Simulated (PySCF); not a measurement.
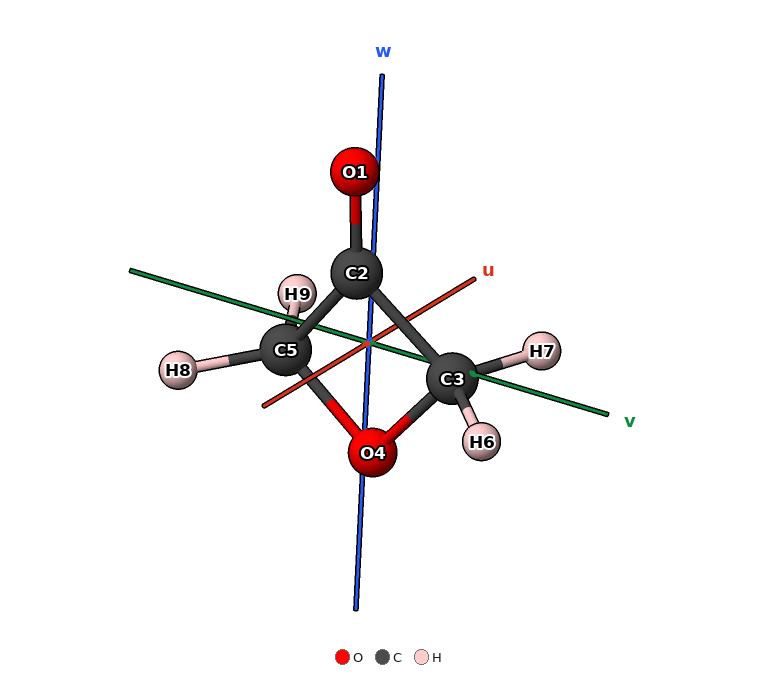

The lines u, v and w are the principal axes of the static dipole polarisability. Geometry: a distorted geometry made from a computed GFN2-xTB structure, not a minimum. Computed with PBE0/def2-SVPD (PySCF 2.14.0).

**Along which axis is the molecule most polarisable, and along which least?**

Most along v, least along u.

**Give the three principal values.**

u 34.1, v 48.7, w 46.3 bohr³; mean 43.0, anisotropy 13.6 bohr³.

The TDDFT PBE0/def2-SVPD run behind this (9 atoms in its input) needed 11 s on one thread (processor not recorded).
